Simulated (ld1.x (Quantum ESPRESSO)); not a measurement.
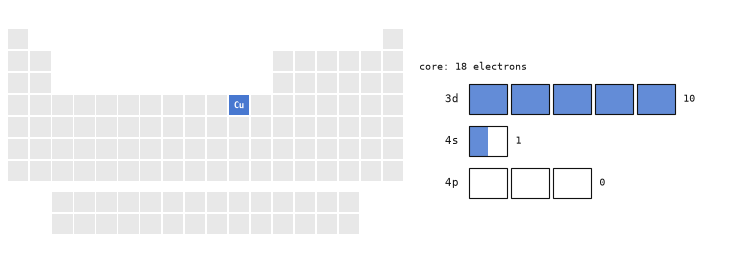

Left, the place of copper in the periodic table; right, the valence shells of the reference configuration: a box for each of the 2l + 1 orbitals, shaded by the share of the shell that is filled, with the electron count at the right.

## Run report: Cu, pseudopotential generation (part 1 of 2)

Copper (Cu, Z = 29), core [Ar], reference valence 3d10 4s1 4p0, valence charge 11. Computed at this level: PAW potential, BLYP, scalar-relativistic, made with ld1.x (Quantum ESPRESSO) 7.5.

The program's output:
```
     Program LD1 v.7.5
     --------------------------- All-electron run ----------------------------

     Cu
     scalar relativistic calculation

     atomic number is 29.00
     dft =BLYP   lsd =0 sic =0 latt =0  beta=0.20 tr2=1.0E-14
     Exchange-correlation= BLYP
                           (   1   3   1   3   0   0   0)
     mesh =1199 r(mesh) = 100.25372 a.u. xmin = -7.00 dx = 0.01250
     1 Ry =  13.60569312 eV, c = 137.03599908

     n l     nl                  e(Ry)          e(Ha)          e(eV)
     1 0     1S 1( 2.00)      -650.7437      -325.3719     -8853.8191
     2 0     2S 1( 2.00)       -78.1070       -39.0535     -1062.6995
     2 1     2P 1( 6.00)       -67.4305       -33.7152      -917.4383
     3 0     3S 1( 2.00)        -8.4153        -4.2077      -114.4961
     3 1     3P 1( 6.00)        -5.2934        -2.6467       -72.0205
     3 2     3D 1(10.00)        -0.3681        -0.1840        -5.0076
     4 0     4S 1( 1.00)        -0.3418        -0.1709        -4.6507
     4 1     4P 1( 0.00)        -0.0529        -0.0265        -0.7204

     final scf error:  8.6E-15 reached in  39 iterations

     Etot =   -3310.422020 Ry,   -1655.211010 Ha,  -45040.586109 eV

     Ekin =    3359.841723 Ry,    1679.920861 Ha,   45712.975423 eV
     Encl =   -7970.068484 Ry,   -3985.034242 Ha, -108438.305958 eV
     Eh   =    1435.588578 Ry,     717.794289 Ha,   19532.177645 eV
     Exc  =    -135.783837 Ry,     -67.891919 Ha,   -1847.433219 eV

     normalization and overlap integrals

     s(1S/1S) =  1.000000  <r> =   0.0521  <r2> =    0.0037  r(max) =   0.0341
     s(2S/2S) =  1.000000  <r> =   0.2352  <r2> =    0.0653  r(max) =   0.1960
     s(2P/2P) =  1.000000  <r> =   0.2064  <r2> =    0.0523  r(max) =   0.1585
     s(3S/3S) =  1.000000  <r> =   0.7119  <r2> =    0.5864  r(max) =   0.6112
     s(3P/3P) =  1.000000  <r> =   0.7493  <r2> =    0.6651  r(max) =   0.6189
     s(3D/3D) =  1.000000  <r> =   1.0497  <r2> =    1.5847  r(max) =   0.6036
     s(4S/4S) =  1.000000  <r> =   2.9286  <r2> =   10.1594  r(max) =   2.2710
     s(4P/4P) =  1.000000  <r> =   5.2329  <r2> =   34.3368  r(max) =   3.6517

     ------------------------ End of All-electron run ------------------------

     --------------------- Generating PAW atomic setup --------------------

      Generating local potential from pseudized AE potential:
      Matching radius rcloc =   1.2500

      Local pseudo, rcloc= 1.262 Estimated cut-off energy=    15.70 Ry

      Computing core charge for nlcc:

       r > 1.66 : true rho core
      Core charge pseudized with two Bessel functions
      Integrated core pseudo-charge :   2.75
      Wfc-us  4S rcutus= 2.243  Estimated cut-off energy=     8.81 Ry
      Wfc-us  4S rcutus= 2.243  Estimated cut-off energy=    17.32 Ry
      Wfc-us  4P rcutus= 3.430  Estimated cut-off energy=     6.32 Ry
      Wfc-us  4P rcutus= 3.430  Estimated cut-off energy=     8.46 Ry
      Wfc-us  3D rcutus= 1.580  Estimated cut-off energy=    46.59 Ry
      Wfc-us  3D rcutus= 1.580  Estimated cut-off energy=    81.92 Ry

     Required augmentation: BESSEL   radius:    1.300000
     Suggested rho cutoff for augmentation:  57.83 Ry

     Estimated PAW energy = -213.665434 Ryd

     The PAW screened D coefficients
     0.94344     1.27662     0.00000     0.00000     0.00000     0.00000
     1.27662     1.85836     0.00000     0.00000     0.00000     0.00000
     0.00000     0.00000     0.09378     0.13219     0.00000     0.00000
     0.00000     0.00000     0.13219     0.19130     0.00000     0.00000
     0.00000     0.00000     0.00000     0.00000    -1.27515    -0.88487
     0.00000     0.00000     0.00000     0.00000    -0.88487    -1.90982

     The PAW descreened D coefficients (US)
    -0.44334    -0.44352     0.00000     0.00000     0.00000     0.00000
    -0.44352    -0.30484     0.00000     0.00000     0.00000     0.00000
     0.00000     0.00000    -0.27572    -0.31898     0.00000     0.00000
     0.00000     0.00000    -0.31898    -0.37763     0.00000     0.00000
     0.00000     0.00000     0.00000     0.00000     4.47813     1.22734
     0.00000     0.00000     0.00000     0.00000     1.22734    -1.97711

     ------------------- End of pseudopotential generation -------------------

     --------------------------- All-electron run ----------------------------

     Cu
     scalar relativistic calculation

     atomic number is 29.00
     dft = SLA  LYP  B88  BLYP   lsd =0 sic =0 latt =0  beta=0.20 tr2=1.0E-14
     Exchange-correlation=  SLA  LYP  B88  BLYP
                           (   1   3   1   3   0   0   0)
     mesh =1199 r(mesh) = 100.25372 a.u. xmin = -7.00 dx = 0.01250
     1 Ry =  13.60569312 eV, c = 137.03599908

     n l     nl                  e(Ry)          e(Ha)          e(eV)
     1 0     1S 1( 2.00)      -650.7437      -325.3719     -8853.8191
     2 0     2S 1( 2.00)       -78.1070       -39.0535     -1062.6995
     2 1     2P 1( 6.00)       -67.4305       -33.7152      -917.4383
     3 0     3S 1( 2.00)        -8.4153        -4.2077      -114.4961
     3 1     3P 1( 6.00)        -5.2934        -2.6467       -72.0205
     3 2     3D 1(10.00)        -0.3681        -0.1840        -5.0076
     4 0     4S 1( 1.00)        -0.3418        -0.1709        -4.6507
     4 1     4P 1( 0.00)        -0.0529        -0.0265        -0.7204

     final scf error:  8.6E-15 reached in  39 iterations

     Etot =   -3310.422020 Ry,   -1655.211010 Ha,  -45040.586109 eV

     Ekin =    3359.841723 Ry,    1679.920861 Ha,   45712.975423 eV
     Encl =   -7970.068484 Ry,   -3985.034242 Ha, -108438.305958 eV
     Eh   =    1435.588578 Ry,     717.794289 Ha,   19532.177645 eV
     Exc  =    -135.783837 Ry,     -67.891919 Ha,   -1847.433219 eV

     normalization and overlap integrals

     s(1S/1S) =  1.000000  <r> =   0.0521  <r2> =    0.0037  r(max) =   0.0341
     s(2S/2S) =  1.000000  <r> =   0.2352  <r2> =    0.0653  r(max) =   0.1960
     s(2P/2P) =  1.000000  <r> =   0.2064  <r2> =    0.0523  r(max) =   0.1585
     s(3S/3S) =  1.000000  <r> =   0.7119  <r2> =    0.5864  r(max) =   0.6112
     s(3P/3P) =  1.000000  <r> =   0.7493  <r2> =    0.6651  r(max) =   0.6189
     s(3D/3D) =  1.000000  <r> =   1.0497  <r2> =    1.5847  r(max) =   0.6036
     s(4S/4S) =  1.000000  <r> =   2.9286  <r2> =   10.1594  r(max) =   2.2710
     s(4P/4P) =  1.000000  <r> =   5.2329  <r2> =   34.3368  r(max) =   3.6517

     ------------------------ End of All-electron run ------------------------

     Computing logarithmic derivative in   3.72093
     Computing logarithmic derivative in   3.72093
     Computing the partial wave expansion
     R is outside the sphere for l=    0 j= 0.00
     R is outside the sphere for l=    0 j= 0.00
     R is outside the sphere for l=    1 j= 0.00
     R is outside the sphere for l=    1 j= 0.00
     R is outside the sphere for l=    2 j= 0.00
     R is outside the sphere for l=    2 j= 0.00

     ---------------------- Testing the pseudopotential ----------------------

     Cu
     scalar relativistic calculation

     atomic number is 29.00   valence charge is 11.00
     dft = SLA  LYP  B88  BLYP   lsd =0 sic =0 latt =0  beta=0.20 tr2=1.0E-14
     mesh =1199 r(mesh) = 100.25372 xmin = -7.00 dx = 0.01250

     n l     nl             e AE (Ry)        e PS (Ry)    De AE-PS (Ry)
     3 2     3D   1(10.00)       -0.36805       -0.36812        0.00007
     1 0     4S   1( 1.00)       -0.34182       -0.34186        0.00004
     2 1     4P   1( 0.00)       -0.05295       -0.05298        0.00003

     eps = 4.4E-15  iter =  8

     Etot =   -3310.422020 Ry,   -1655.211010 Ha,  -45040.586109 eV
     Etotps =  -213.665454 Ry,    -106.832727 Ha,   -2907.066598 eV

     Ekin =     187.534038 Ry,      93.767019 Ha,    2551.530569 eV
     Encl =    -365.785839 Ry,    -182.892920 Ha,   -4976.769877 eV
     Ehrt =     100.370110 Ry,      50.185055 Ha,    1365.604922 eV
     Ecxc =    -135.783763 Ry,     -67.891882 Ha,   -1847.432212 eV
     (Ecc =      -3.043806 Ry,      -1.521903 Ha,     -41.413088 eV)

     ---------------------- End of pseudopotential test ----------------------
```

Output of the test run (extracts):
```
     ---------------------- Testing the pseudopotential ----------------------

     Cu
     scalar relativistic calculation

     atomic number is 29.00   valence charge is 11.00
     dft =SLA  LYP  B88  BLYP   lsd =0 sic =0 latt =0  beta=0.20 tr2=1.0E-14
     mesh =1199 r(mesh) = 100.25372 xmin = -7.00 dx = 0.01250

     n l     nl             e AE (Ry)        e PS (Ry)    De AE-PS (Ry)
     3 2     3D   1(10.00)       -0.36805       -0.36812        0.00007
     1 0     4S   1( 1.00)       -0.34182       -0.34186        0.00004
     2 1     4P   1( 0.00)       -0.05295       -0.05298        0.00003

     eps = 2.9E-15  iter =  8

     Etot =   -3310.422020 Ry,   -1655.211010 Ha,  -45040.586109 eV
     Etotps =  -213.665454 Ry,    -106.832727 Ha,   -2907.066597 eV

     Ekin =     187.534038 Ry,      93.767019 Ha,    2551.530575 eV
     Encl =    -365.785839 Ry,    -182.892920 Ha,   -4976.769880 eV
     Ehrt =     100.370110 Ry,      50.185055 Ha,    1365.604921 eV
     Ecxc =    -135.783763 Ry,     -67.891882 Ha,   -1847.432212 eV
     (Ecc =      -3.043806 Ry,      -1.521903 Ha,     -41.413088 eV)

     ---------------------- End of pseudopotential test ----------------------

     ---------------------- Testing the pseudopotential ----------------------

     Cu
     scalar relativistic calculation

     atomic number is 29.00   valence charge is 11.00
     dft =SLA  LYP  B88  BLYP   lsd =0 sic =0 latt =0  beta=0.20 tr2=1.0E-14
     mesh =1199 r(mesh) = 100.25372 xmin = -7.00 dx = 0.01250

     n l     nl             e AE (Ry)        e PS (Ry)    De AE-PS (Ry)
     3 2     3D   1(10.00)       -1.00852       -1.00742       -0.00110
     1 0     4S   1( 0.00)       -0.89020       -0.89020        0.00000
     2 1     4P   1( 0.00)       -0.49609       -0.49593       -0.00016

     eps = 1.5E-16  iter = 10

     Etot =   -3309.813696 Ry,   -1654.906848 Ha,  -45032.309446 eV
     Etotps =  -213.056860 Ry,    -106.528430 Ha,   -2898.786261 eV
     dEtot_ae =       0.608324 Ry
     dEtot_ps =       0.608593 Ry,   Delta E=      -0.000270 Ry

     Ekin =     187.383393 Ry,      93.691696 Ha,    2549.480939 eV
     Encl =    -358.580127 Ry,    -179.290064 Ha,   -4878.731174 eV
     Ehrt =      93.611275 Ry,      46.805637 Ha,    1273.646277 eV
     Ecxc =    -135.471401 Ry,     -67.735700 Ha,   -1843.182303 eV
     (Ecc =      -3.043806 Ry,      -1.521903 Ha,     -41.413088 eV)

     ---------------------- End of pseudopotential test ----------------------

     ---------------------- Testing the pseudopotential ----------------------

     Cu
     scalar relativistic calculation

     atomic number is 29.00   valence charge is 11.00
     dft =SLA  LYP  B88  BLYP   lsd =0 sic =0 latt =0  beta=0.20 tr2=1.0E-14
     mesh =1199 r(mesh) = 100.25372 xmin = -7.00 dx = 0.01250

     n l     nl             e AE (Ry)        e PS (Ry)    De AE-PS (Ry)
     3 2     3D   1( 9.00)       -2.17980       -2.19217        0.01237  !
     1 0     4S   1( 0.00)       -1.66500       -1.66553        0.00053
     2 1     4P   1( 0.00)       -1.15239       -1.15508        0.00269

     eps = 5.2E-15  iter = 20

     Etot =   -3308.242251 Ry,   -1654.121126 Ha,  -45010.928846 eV
     Etotps =  -211.481628 Ry,    -105.740814 Ha,   -2877.354135 eV
     dEtot_ae =       2.179769 Ry
     dEtot_ps =       2.183826 Ry,   Delta E=      -0.004057 Ry

     Ekin =     184.199460 Ry,      92.099730 Ha,    2506.161321 eV
     Encl =    -343.462409 Ry,    -171.731204 Ha,   -4673.044134 eV
     Ehrt =      82.170245 Ry,      41.085123 Ha,    1117.983138 eV
     Ecxc =    -134.388924 Ry,     -67.194462 Ha,   -1828.454461 eV
     (Ecc =      -3.043806 Ry,      -1.521903 Ha,     -41.413088 eV)

     ---------------------- End of pseudopotential test ----------------------

     ---------------------- Testing the pseudopotential ----------------------

     Cu
     scalar relativistic calculation

     atomic number is 29.00   valence charge is 11.00
     dft =SLA  LYP  B88  BLYP   lsd =0 sic =0 latt =0  beta=0.20 tr2=1.0E-14
     mesh =1199 r(mesh) = 100.25372 xmin = -7.00 dx = 0.01250

     n l     nl             e AE (Ry)        e PS (Ry)    De AE-PS (Ry)
     3 2     3D   1( 8.00)       -3.59421       -3.65174        0.05753  !
     1 0     4S   1( 0.00)       -2.56690       -2.57087        0.00396
     2 1     4P   1( 0.00)       -1.94922       -1.98776        0.03855  !

     eps = 9.3E-15  iter = 17

     Etot =   -3305.373676 Ry,   -1652.686838 Ha,  -44971.899894 eV
     Etotps =  -208.581149 Ry,    -104.290574 Ha,   -2837.891102 eV
     dEtot_ae =       5.048344 Ry
     dEtot_ps =       5.084305 Ry,   Delta E=      -0.035961 Ry

     Ekin =     177.830508 Ry,      88.915254 Ha,    2419.507318 eV
     Encl =    -323.054555 Ry,    -161.527278 Ha,   -4395.381142 eV
     Ehrt =      69.542207 Ry,      34.771104 Ha,     946.169928 eV
     Ecxc =    -132.899308 Ry,     -66.449654 Ha,   -1808.187206 eV
     (Ecc =      -3.043806 Ry,      -1.521903 Ha,     -41.413088 eV)

     ---------------------- End of pseudopotential test ----------------------

     ---------------------- Testing the pseudopotential ----------------------

     Cu
     scalar relativistic calculation

     atomic number is 29.00   valence charge is 11.00
     dft =SLA  LYP  B88  BLYP   lsd =0 sic =0 latt =0  beta=0.20 tr2=1.0E-14
     mesh =1199 r(mesh) = 100.25372 xmin = -7.00 dx = 0.01250

     n l     nl             e AE (Ry)        e PS (Ry)    De AE-PS (Ry)
     3 2     3D   1( 7.00)       -5.21063       -5.35732        0.14669  !
     1 0     4S   1( 0.00)       -3.57618       -3.58715        0.01097  !
     2 1     4P   1( 0.00)       -2.86423       -3.12873        0.26450  !

     eps = 5.9E-15  iter = 17

     Etot =   -3300.987185 Ry,   -1650.493593 Ha,  -44912.218648 eV
     Etotps =  -204.096177 Ry,    -102.048088 Ha,   -2776.869946 eV
     dEtot_ae =       9.434834 Ry
     dEtot_ps =       9.569277 Ry,   Delta E=      -0.134443 Ry

     Ekin =     167.780830 Ry,      83.890415 Ha,    2282.774489 eV
     Encl =    -297.352353 Ry,    -148.676176 Ha,   -4045.684862 eV
     Ehrt =      56.508355 Ry,      28.254178 Ha,     768.835341 eV
     Ecxc =    -131.033009 Ry,     -65.516505 Ha,   -1782.794914 eV
     (Ecc =      -3.043806 Ry,      -1.521903 Ha,     -41.413088 eV)

     ---------------------- End of pseudopotential test ----------------------
```

(Continued in part 2.) Outcome of the run: generated.

Time and hardware: the calculation behind this took 2.1 s on one thread (processor not recorded).
